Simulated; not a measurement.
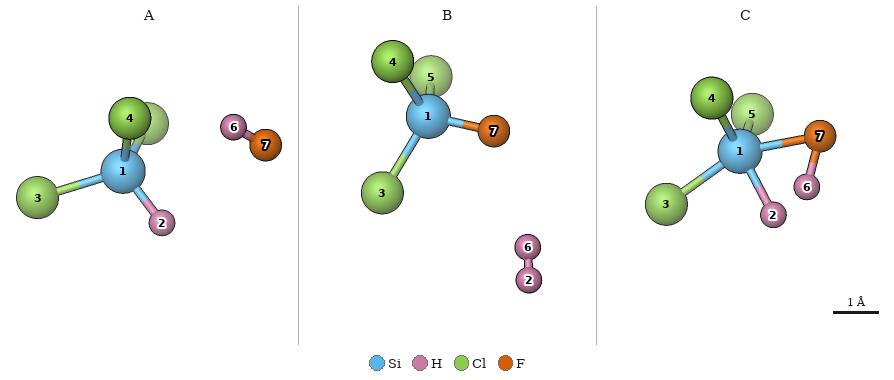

Three geometries of SiH₂Cl₃F: a saddle point and the two minima that it joins, in shuffled order. A ball-and-stick model, seen at a tilt. Sticks join atoms that are closer than about 1.2 times the sum of their covalent radii (a little more with hydrogen).

Stationary points at PBE0-D4/def2-TZVP, single-point energies with wB97X-V, SPW92 (LDA), r2SCAN0-D4, B2PLYP (def2-TZVPP where no basis is named). The energies are electronic, without zero-point or thermal terms, and both ends are the minima reached downhill from the saddle, with any fragments still in contact.

### Which frame is the transition state, what reaction does it lead through, and what barrier is to be expected?

Frame C is the saddle point. Counted by bonded pieces, A holds HF + SiHCl₃ and B holds H₂ + SiCl₃F. From A over the saddle to B, bonds form: Si1–F7 (3.44 → 1.89 → 1.58 Å), H2–H6 (3.00 → 0.99 → 0.75 Å). Bonds break: Si1–H2 (1.47 → 1.66 → 4.46 Å), H6–F7 (0.93 → 1.18 → 2.78 Å). The saddle has one imaginary mode, 1086i cm⁻¹. With wB97X-V the barrier is 37.7 kcal/mol from A and 63.8 kcal/mol from B, and B lies 26.1 kcal/mol below A.

```
      level  barrier from A (kcal/mol)  barrier from B (kcal/mol)  B less A (kcal/mol)
    wB97X-V                       37.7                       63.8                −26.1
SPW92 (LDA)                       23.0                       45.9                −22.9
 r2SCAN0-D4                       36.5                       63.3                −26.8
     B2PLYP                       39.2                       65.7                −26.5
```

Limits of the set-up: the start holds two separate molecules, 2.4 Å apart at their closest, whose relative position is a soft coordinate.

Timing: 15 timed runs behind this (inputs of 7 atoms) took 0.85 to 92 s of wall time each (median 4.9 s), on 4 threads (processor not recorded). For example: r2SCAN0-D4/def2-TZVPP (3 runs), 4.2 to 4.9 s each; wB97X-V/def2-TZVPP (3 runs), 6 to 7 s each; PBE0-D4/def2-TZVP vibrational analysis (3 runs), 87 to 92 s each. The times give a sense of scale, and aren't a controlled comparison. The program was a development build.
